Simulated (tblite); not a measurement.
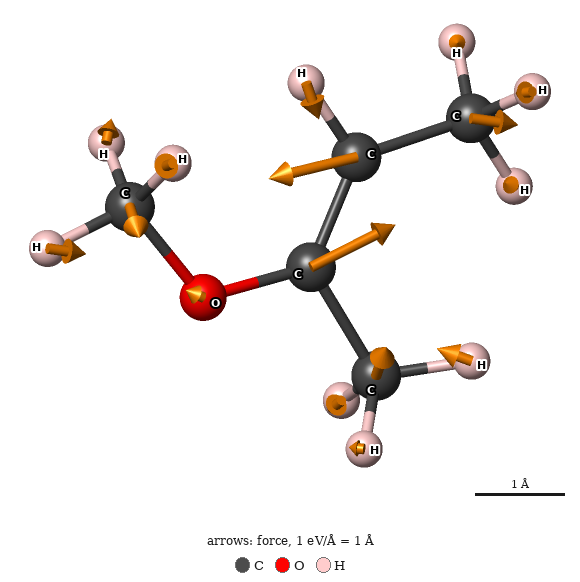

Starting geometry of C$_{5}$H$_{10}$O with the computed forces as orange arrows. Style: ball-and-stick. Shown at a tilt.

All numbers below come from GFN2-xTB geometry optimisation, gas phase (tblite). 

Question: What follows when this structure is relaxed?

Answer: It isn't relaxed: the largest force vector, on C atoms, is 1.11 eV/Å. The final displacements have little in common with the starting forces (cosine between the two patterns 0.06). An H atom moves most after the best rigid fit: 0.63 Å. Largest moves by element: H 0.63 Å, C 0.09 Å, O 0.07 Å. Some distances before and after: C–C 1.523 → 1.503 Å, C–H 1.097 → 1.079 Å, C–C 1.345 → 1.329 Å, C–H 1.109 → 1.095 Å. Among the angles between lasting bonds that change: C–C–C 128.6° → 124.6°, C–C–H 112.0° → 114.6°, H–C–H 106.9° → 109.1°. Groups turn about C–C by about 35°. The energy falls by 2.05 kcal/mol in 85 geometry steps.
